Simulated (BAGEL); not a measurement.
# HF/STO-3G (density fitting with qzvpp-jkfit) run of C4H3B (SMILES C#CBC#C)

Aim: the vertical singlet–triplet gap of C4H3B at HF/STO-3G (density fitting with qzvpp-jkfit), from 2 runs. 

The calculation is run with BAGEL 1.2.2.

2 further runs of the same task are left out: 2 that didn't finish.

### Step 1. Starting point

C4H3B has 8 atoms, charge 0, and is taken as a singlet. SMILES: `C#CBC#C`. The shape is that of a GFN2-xTB optimisation.

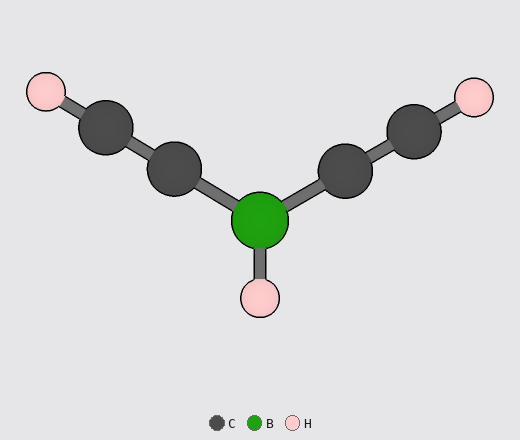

Viewed from a chosen angle; carbon dark grey, boron green, hydrogen pink.

### Step 2. A single-point energy at HF/STO-3G (density fitting with qzvpp-jkfit)

Contents of input.json:

```json
{ "bagel": [

{
  "title": "molecule",
  "basis": "sto-3g",
  "df_basis": "qzvpp-jkfit",
  "angstrom": true,
  "geometry": [
    { "atom": "C", "xyz": [    0.041030,    1.945390,    1.388390 ] },
    { "atom": "C", "xyz": [    0.393200,    0.985860,    0.748600 ] },
    { "atom": "B", "xyz": [    0.837240,   -0.212670,   -0.044780 ] },
    { "atom": "C", "xyz": [   -0.199060,   -1.034970,   -0.761400 ] },
    { "atom": "C", "xyz": [   -1.028900,   -1.694440,   -1.336390 ] },
    { "atom": "H", "xyz": [   -0.263480,    2.783230,    1.947260 ] },
    { "atom": "H", "xyz": [    1.971960,   -0.502160,   -0.102500 ] },
    { "atom": "H", "xyz": [   -1.751990,   -2.270240,   -1.839170 ] }
  ]
},
{
  "title": "hf"
},
{
  "title": "print",
  "file": "orbitals.molden",
  "orbitals": true
}

]}
```

Started as:

```console
$ BAGEL_NUM_THREADS=1 BAGEL input.json > input.out
```

Log:

```text
* using 1 threads per process

  ===============================================================
  ===============================================================

  *** Geometry ***

  { "atom" : "C", "xyz" : [      0.077535,      3.676254,      2.623677 ] },
  { "atom" : "C", "xyz" : [      0.743040,      1.863005,      1.414649 ] },
  { "atom" : "B", "xyz" : [      1.582154,     -0.401888,     -0.084622 ] },
  { "atom" : "C", "xyz" : [     -0.376169,     -1.955810,     -1.438837 ] },
  { "atom" : "C", "xyz" : [     -1.944339,     -3.202028,     -2.525411 ] },
  { "atom" : "H", "xyz" : [     -0.497905,      5.259542,      3.679788 ] },
  { "atom" : "H", "xyz" : [      3.726464,     -0.948945,     -0.193697 ] },
  { "atom" : "H", "xyz" : [     -3.310781,     -4.290132,     -3.475528 ] },

  Number of auxiliary basis functions:      429

  Since a DF basis is specified, we compute 2- and 3-index integrals:
    o Being stored without compression. Storage requirement is 0.003 GB

  Number of basis functions:       28
  Number of electrons      :       32

    * METHOD: MOLECULE                             0.10

  *** RHF ***

  === Nuclear Repulsion ===
   106.0738963679

      * DIIS with orbital gradients will be used.

  === RHF iteration (sto-3g) ===
      0       -175.51785176          0.01054449           0.01
      1       -175.56524866          0.00322325           0.01
      2       -175.56852117          0.00208782           0.01
      3       -175.56933461          0.00057240           0.01
      4       -175.56943758          0.00022975           0.01
      5       -175.56947996          0.00007473           0.01
      6       -175.56948384          0.00003349           0.01
      7       -175.56948466          0.00000161           0.01
      8       -175.56948466          0.00000043           0.01
      9       -175.56948466          0.00000029           0.01
     10       -175.56948466          0.00000006           0.01
     11       -175.56948466          0.00000002           0.01
     12       -175.56948466          0.00000001           0.01
    * SCF iteration converged.

    * Permanent dipole moment:
           (    0.240640,    -0.061851,    -0.013339) a.u.

    * METHOD: HF                                   0.17

    * METHOD: PRINT                                0.00

  ===============================================================
```

Wall time 0.42 s (1 thread of Arm Neoverse V2, shared host).

### Step 3. The triplet, same level

Contents of calc.json:

```json
{ "bagel": [

{
  "title": "molecule",
  "basis": "sto-3g",
  "df_basis": "qzvpp-jkfit",
  "angstrom": true,
  "geometry": [
    { "atom": "C", "xyz": [       0.041030,       1.945390,       1.388390 ] },
    { "atom": "C", "xyz": [       0.393200,       0.985860,       0.748600 ] },
    { "atom": "B", "xyz": [       0.837240,      -0.212670,      -0.044780 ] },
    { "atom": "C", "xyz": [      -0.199060,      -1.034970,      -0.761400 ] },
    { "atom": "C", "xyz": [      -1.028900,      -1.694440,      -1.336390 ] },
    { "atom": "H", "xyz": [      -0.263480,       2.783230,       1.947260 ] },
    { "atom": "H", "xyz": [       1.971960,      -0.502160,      -0.102500 ] },
    { "atom": "H", "xyz": [      -1.751990,      -2.270240,      -1.839170 ] }
  ]
},

{
  "title": "uhf",
  "nopen": 2
},

{
  "title": "print",
  "file": "orbitals.molden",
  "orbitals": true
}

]}
```

Started as:

```console
$ BAGEL_NUM_THREADS=1 BAGEL calc.json > calc.out
```

Log:

```text
* using 1 threads per process

  ===============================================================
  ===============================================================

  *** Geometry ***

  { "atom" : "C", "xyz" : [      0.077535,      3.676254,      2.623677 ] },
  { "atom" : "C", "xyz" : [      0.743040,      1.863005,      1.414649 ] },
  { "atom" : "B", "xyz" : [      1.582154,     -0.401888,     -0.084622 ] },
  { "atom" : "C", "xyz" : [     -0.376169,     -1.955810,     -1.438837 ] },
  { "atom" : "C", "xyz" : [     -1.944339,     -3.202028,     -2.525411 ] },
  { "atom" : "H", "xyz" : [     -0.497905,      5.259542,      3.679788 ] },
  { "atom" : "H", "xyz" : [      3.726464,     -0.948945,     -0.193697 ] },
  { "atom" : "H", "xyz" : [     -3.310781,     -4.290132,     -3.475528 ] },

  Number of auxiliary basis functions:      429

  Since a DF basis is specified, we compute 2- and 3-index integrals:
    o Being stored without compression. Storage requirement is 0.003 GB

  Number of basis functions:       28
  Number of electrons      :       32

    * METHOD: MOLECULE                             0.10

  *** Open-shell HF ***

  === Nuclear Repulsion ===
   106.0738963679

      * DIIS with orbital gradients will be used.

  === UHF iteration (sto-3g) ===
      0       -175.31022257          0.02040364           0.02
      1       -175.36400380          0.00746964           0.02
      2       -175.37373868          0.00523592           0.02
      3       -175.37734372          0.00151912           0.02
      4       -175.38107547          0.00113925           0.02
      5       -175.38332307          0.00105872           0.02
      6       -175.38637658          0.00085263           0.02
      7       -175.38879477          0.00073290           0.02
      8       -175.38878377          0.00076056           0.02
      9       -175.38867874          0.00064236           0.02
     10       -175.38896776          0.00013209           0.02
     11       -175.38898515          0.00005256           0.02
     12       -175.38898669          0.00003423           0.02
     13       -175.38898723          0.00002253           0.02
     14       -175.38898761          0.00001006           0.02
     15       -175.38898766          0.00000930           0.02
     16       -175.38898768          0.00000970           0.02
     17       -175.38898768          0.00000962           0.02
     18       -175.38898768          0.00000934           0.02
     19       -175.38898768          0.00000966           0.02
     20       -175.38898770          0.00001007           0.02
     21       -175.38898768          0.00000896           0.02
     22       -175.38898764          0.00000525           0.02
     23       -175.38898764          0.00000360           0.02
     24       -175.38898765          0.00000282           0.02
     25       -175.38898765          0.00000247           0.02
     26       -175.38898766          0.00000216           0.02
[... 45 lines of this table left out ...]
     72       -175.38898773          0.00000005           0.02
     73       -175.38898773          0.00000005           0.02
     74       -175.38898773          0.00000005           0.02
     75       -175.38898773          0.00000005           0.02
     76       -175.38898773          0.00000005           0.02
     77       -175.38898773          0.00000005           0.02
     78       -175.38898773          0.00000005           0.02
     79       -175.38898773          0.00000005           0.02
     80       -175.38898773          0.00000003           0.02
     81       -175.38898773          0.00000002           0.02
     82       -175.38898773          0.00000002           0.02
     83       -175.38898773          0.00000001           0.02
     84       -175.38898773          0.00000001           0.02
    * SCF iteration converged.

    * S^2 (UHF) is 2.3963

    * Permanent dipole moment:
           (    1.052167,    -0.267156,    -0.055835) a.u.

    * METHOD: UHF                                  1.64

    * METHOD: PRINT                                0.00

  ===============================================================
```

It took 1.9 s on 1 thread of Arm Neoverse V2, shared host.

### Step 4. What came out

At HF/STO-3G (density fitting with qzvpp-jkfit):

| quantity | value |
| --- | --- |
| singlet: total energy | -175.56948 Eh |
| singlet: dipole moment | 0.63 D |
| singlet: HOMO energy | -9.10 eV |
| singlet: LUMO energy | 4.52 eV |
| singlet: HOMO–LUMO gap | 13.61 eV |
| triplet: total energy | -175.38899 Eh |
| triplet: dipole moment | 2.76 D |
| triplet: ⟨S²⟩ | 2.396 |
| vertical energy of the triplet above the singlet | 4.912 eV |

At this shape the triplet lies 4.91 eV (474 kJ/mol) above the singlet. In a minimal basis such a difference can be off by several eV, whatever the method. ⟨S²⟩ (triplet) is 2.40 where a pure triplet has 2.00: the reference is spin-contaminated.
